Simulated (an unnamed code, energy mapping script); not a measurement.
# CrSe2 in the CdI2 structure: exchange couplings from total energies, part 3 of 3

How strongly do the moments of CrSe2 in the CdI2 structure couple under PBEsol+U (2.45 eV)? The plan is to run several orders and fit a Heisenberg model.

PBEsol with U = 2.45 eV on Cr d, ortho-atomic projectors; plane waves, U on orthogonalised atomic orbitals unless named otherwise, collinear spin, no spin–orbit coupling.

So far. Step 9 (Run 6 (compensated +−; cell C, 6 atoms)): The run ends antiferromagnetic, 85.17 meV a magnetic atom above the parallel order of its cell (energies taken at zero occupation width, not the printed F). Step 10 (Parallel start in cell D (9 atoms)): The run ends ferromagnetic. For each magnetic atom its energy differs from the parallel run of the first cell by -0.45 meV, an error that one common reference would have brought in.

**11. Run 8 (uncompensated ++−; cell D, 9 atoms)**

This order reverses 4 of the 6 neighbours at 3.60 Å, 0 of the 2 neighbours at 5.42 Å and 0 of the 6 neighbours at 6.23 Å, counted for an average magnetic atom.

Contents of input.yaml:

```yaml
crystal:
  lattice:
    - [0.0, 0.0, -5.418453602]
    - [0.0, 6.228451182, 0.0]
    - [5.393996949, -3.114225591, 0.0]
  atoms:
    - { symbol: Cr, position: [0.0, 0.0, 0.0], spin: 3.0 }
    - { symbol: Cr, position: [0.0, 0.333333333, 0.666666667], spin: 3.0 }
    - { symbol: Cr, position: [0.0, 0.666666667, 0.333333333], spin: -3.0 }
    - { symbol: Se, position: [0.734689805, 0.333333333, 0.0] }
    - { symbol: Se, position: [0.734689805, 0.666666667, 0.666666666] }
    - { symbol: Se, position: [0.734689805, 0.0, 0.333333333] }
    - { symbol: Se, position: [0.265310195, 0.333333333, 0.333333334] }
    - { symbol: Se, position: [0.265310195, 0.666666667, 0.0] }
    - { symbol: Se, position: [0.265310195, 0.0, 0.666666667] }
magnetization:
  spin_polarized: true
kpoints:
  mp_grid: { grid: [7, 7, 7] }
hamiltonian:
  xc: pbesol
  hubbard:
    sites:
      - { species: Cr, l: d, u_eff: 2.45 }
      - { site: 0, l: d, u_eff: 2.45, starting_ns: [{ spin: up, occupation_matrix: cr1_major }, { spin: down, occupation_matrix: cr1_minor }] }
      - { site: 1, l: d, u_eff: 2.45, starting_ns: [{ spin: up, occupation_matrix: cr1_major }, { spin: down, occupation_matrix: cr1_minor }] }
      - { site: 2, l: d, u_eff: 2.45, starting_ns: [{ spin: up, occupation_matrix: cr1_minor }, { spin: down, occupation_matrix: cr1_major }] }
    projectors: ortho-atomic
    occupation_matrices:
      cr1_major:
        matrix:
          - [0.958, 0.0, 0.0, 0.0, 0.0]
          - [0.0, 0.703, 0.0, 0.0, -0.167]
          - [0.0, 0.0, 0.703, -0.167, 0.0]
          - [0.0, 0.0, -0.167, 0.845, 0.0]
          - [0.0, -0.167, 0.0, 0.0, 0.845]
      cr1_minor:
        matrix:
          - [0.072, 0.0, 0.0, 0.0, 0.0]
          - [0.0, 0.216, 0.0, 0.0, 0.1]
          - [0.0, 0.0, 0.216, 0.1, 0.0]
          - [0.0, 0.0, 0.1, 0.147, 0.0]
          - [0.0, 0.1, 0.0, 0.0, 0.147]
scf:
  occupations: { method: fermi_dirac, width: 0.03 }
output:
  eigenvalues: true
```

Run with:

```sh
> dft run input.yaml --threads 4 --pin off --max-ram 8192MiB --backend cpu --events-out ev --progress --plain --runs-dir out
```

Numbers of over 12 decimals in the logs are rounded to 6 here.

Output:

```text
[...]
Crystal: 9 atoms, lattice volume = 182.040 Å³
Basis set: ecut = 420 eV, 3535 PW (Γ)
Bands: 89, of which v1, the nominal top of the filled ones, is band 69 counted from 1 (68 counted from 0)
Symmetry: 12 space group operations
[...]
k-points: 44 of 343
[...]
Starting moments: Σ|m| = 9 μB on 3 of 9 sites
[...]
k-point 1 ↑: bands = [... 65 lower, 8.5077, 8.6571, 9.3632, 9.4921, 10.0930, 10.3716, 11.0636, 11.0848, ... 16 higher]
  k-point 2 ↑: bands = [... 65 lower, 8.4733, 8.6752, 9.0989, 9.4445, 9.4921, 9.9562, 10.8228, 11.1742, ... 16 higher]
  k-point 43 ↓: bands = [... 65 lower, 8.9707, 9.2300, 9.2999, 9.7961, 11.5600, 11.8513, 12.6152, 12.8886, ... 16 higher]
Occupation matrices written to <dir>
[key lines of the parts left out:]
SCF converged after 16 iterations
Magnetization: 2.5793 μB (70.2897 up, 67.7103 down)
Free energy (F): -42591.051908 eV
Fermi energy:    9.791141 eV
```

The job ended after 39 s (4 threads of Arm Neoverse V1, shared host; peak memory 1.5 GiB).

The run ends ferrimagnetic, 83.58 meV a magnetic atom above the parallel order of its cell (energies taken at zero occupation width, not the printed F).

**12. From energies to couplings**

Each energy difference is a sum of couplings weighted by the pairs that the order reverses. A few near shells are fitted to the differences by least squares. Energies are those extrapolated to zero occupation width, not the free energies F.

Energies from the parallel order of the same cell:

```tsv
order	atoms	energy (meV a magnetic atom)	moments (μB)	moments kept as typed	opposed neighbours at 3.60, 5.42, 6.23 Å
parallel in cell A	6	0.00	2.91	yes	0, 0, 0
compensated +− in cell A	6	74.35	2.88	yes	4, 0, 4
parallel in cell B	6	0.00	2.92	yes	0, 0, 0
compensated +− in cell B	6	-13.20	2.99	yes	0, 2, 0
parallel in cell C	6	0.00	2.91	yes	0, 0, 0
compensated +− in cell C	6	85.17	2.87	yes	4, 2, 4
parallel in cell D	9	0.00	2.91	yes	0, 0, 0
uncompensated ++− in cell D	9	83.58	2.83 to 2.88	yes	4, 0, 0
```

Couplings from the energies, with E = −Σ J e·e over ordered pairs:

```tsv
pair	distance (Å)	neighbours	J (meV)
Cr–Cr	3.60	6	10.4
Cr–Cr	5.42	2	-1.30
Cr–Cr	6.23	6	-0.153
```

These orders cannot tell some unfitted shells from fitted ones: the value at 3.60 Å holds J(3.60) + J(7.19) + 2 J(9.00), the value at 5.42 Å holds J(5.42) + 6 J(9.00) and the value at 6.23 Å holds J(6.23) − J(7.19) − 2 J(9.00); other unfitted shells add to the values wholly or in part.

Adding the shell at 6.50 Å gives 12, 1.2, -1.2 and -0.75 meV and a mean-field temperature of 552 K, an exact solve that tests nothing.

In mean field these couplings order at 498 K, at q = (0.00, 0.00, 0.50) in fractions of the conventional cell's reciprocal vectors, and give a Curie–Weiss temperature of 458 K.

**13. Finite temperature**

Mean field ignores fluctuations and overstates the ordering temperature, so the model is also sampled. The heat capacity peaks where order sets in.

Classical unit spins with these couplings on 12×12×4 copies of a cell that holds the lowest order (1152 spins), heat-bath sweeps, cooled from random directions, 897 sweeps to settle and 2691 measured at each temperature, averaged over 4 runs.

```tsv
T (K)	order along the lowest pattern	net moment	heat capacity (k_B a spin)
59.8	0.93	0.03	1.03
102	0.87	0.04	1.03
166	0.78	0.04	1.20
208	0.71	0.05	1.28
251	0.61	0.06	1.49
314	0.33	0.07	2.19
357	0.14	0.07	1.27
399	0.09	0.06	0.86
442	0.07	0.06	0.61
505	0.06	0.05	0.44
548	0.05	0.05	0.36
```

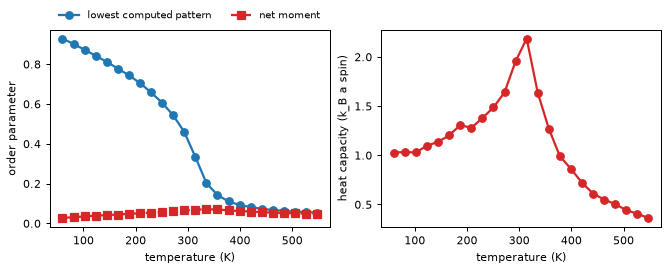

Order parameter and heat capacity against temperature.

The smoothed heat capacity peaks at 307 K.

**14. What came out**

```
lowest order tried                                              : compensated +− in cell B
largest fitted value (a combination of shells), Cr–Cr at 3.60 Å : 10.4 meV
ordering temperature, mean field                                : 498 K
heat-capacity peak, Monte Carlo                                 : 307 K
```

Of the orders tried, CrSe2 in the CdI2 structure prefers the order “compensated +− in cell B” under PBEsol+U (2.45 eV), with 0 of 6 neighbours at 3.60 Å, 2 of 2 neighbours at 5.42 Å and 0 of 6 neighbours at 6.23 Å opposed, and the heat capacity of the fitted model peaks near 307 K (Monte Carlo, classical spins). The largest fitted value is 10 meV, at 3.60 Å. It is a combination of shells that these orders cannot split, so neither its size nor its sign can be laid on that pair alone. The orders also reverse pairs at 6.50 and 7.19 Å, which are not fitted, so the fitted values hold their part too. With 4 differences for 3 couplings the fit misses by 8.0 meV at most, which is not small: farther shells, terms beyond the Heisenberg form or the mesh can cause that. In the fitted orders moments change by up to 3.0 % against the parallel run of the same cell, so their size stays put. Every order is gapless on its mesh at this level. In a metal exchange reaches farther, and a short model of fixed moments is less apt; where the compound is in fact an insulator, these couplings come from a wrongly metallic state. Monte Carlo puts the peak at 0.62 of the mean-field temperature, since mean field leaves out fluctuations. In tests on simple cubic and body-centred models such peaks lay 5 to 6 % under the bulk value. The cell was built from a prototype and relaxed; a distortion that needs a larger cell, or another structure that the compound may prefer, is not captured.

[Logs and program files are shortened in this print: banners, set-up blocks, solver, clock and traceback lines can be left out without a mark of their own.]

[Logs are printed without paths, hosts, clocks, repeated set-up lines and the standing remarks that a program may print on its own settings, such as how far it seeks lower states.]

[Hosts, paths, dates, database ids (printed as entryN), source tags and the programs' standing remarks are cut or masked in the printed files.]

[Where a cell is said to come from a database of computed structures, the database is the Materials Project.]
